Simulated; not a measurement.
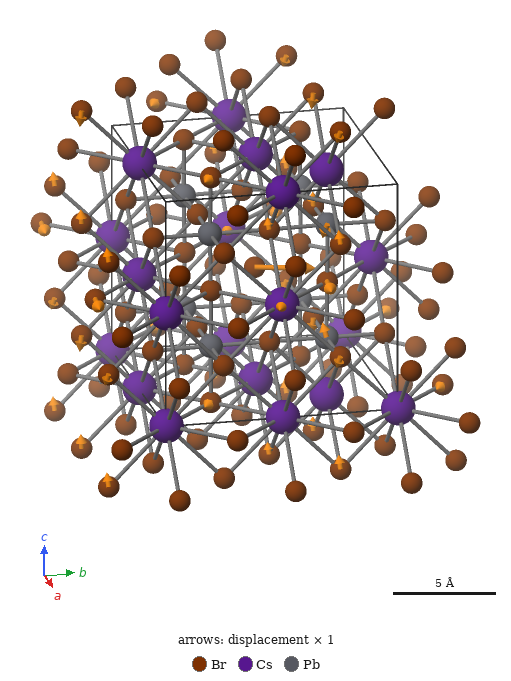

This is a relaxation of a defect cell of composition Br₂₄Cs₈Pb₈. The starting structure is drawn; orange arrows show the displacements, at their true length.

The picture is a ball-and-stick view of the cell of the calculation (origin shifted), seen from a free direction.

The atoms of the start lie slightly off their symmetric places, so part of the fall in energy undoes that.

Level of theory: DFT, PBEsol, PAW, plane waves. Set-up: plane-wave cutoff 420 eV; k-point mesh 1 × 1 × 1; mesh shifted by (0.25, 0.25, 0.25); no spin polarisation; atoms relaxed in a fixed cell; force threshold 0.03 eV/Å; at most 80 steps.

What happened in the run?

The largest move is that of a Br atom, 3.05 Å along [1 3 0]. Largest moves by element: Br 3.05 Å, Pb 0.89 Å, Cs 0.66 Å. The cell stays as it was. Some distances before and after: Br–Pb 5.191 → 2.867 Å, Br–Cs 5.920 → 3.615 Å, Br–Pb 5.089 → 2.887 Å, Br–Cs 4.187 → 5.901 Å. New bonds form, among them: Br–Cs (5.92 → 3.61 Å), Br–Pb (5.09 → 2.89 Å), Br–Pb (5.19 → 2.87 Å). Bonds break, among them: Br–Cs (4.16 → 5.42 Å), Br–Cs (4.19 → 5.90 Å). Among the angles between lasting bonds that change: Pb–Br–Pb 179.5° → 97.7°, Br–Pb–Br 89.9° → 161.7°, Br–Pb–Br 90.2° → 160.1°. The energy falls by 6.459 eV per cell of the calculation in 27 accepted moves (30 points after the start). The largest force component goes from 3.8 to 0.018 eV/Å. The line search rejected the trial step at point 28 of the run. 2 steps only repeated the SCF at the same geometry. The forces were under the threshold at step 22, but the run went on from there. Cost: 23 s on 1 × NVIDIA H100 80GB HBM3 with 4 threads of AMD EPYC 7R13 Processor, peak memory 1.6 GiB.
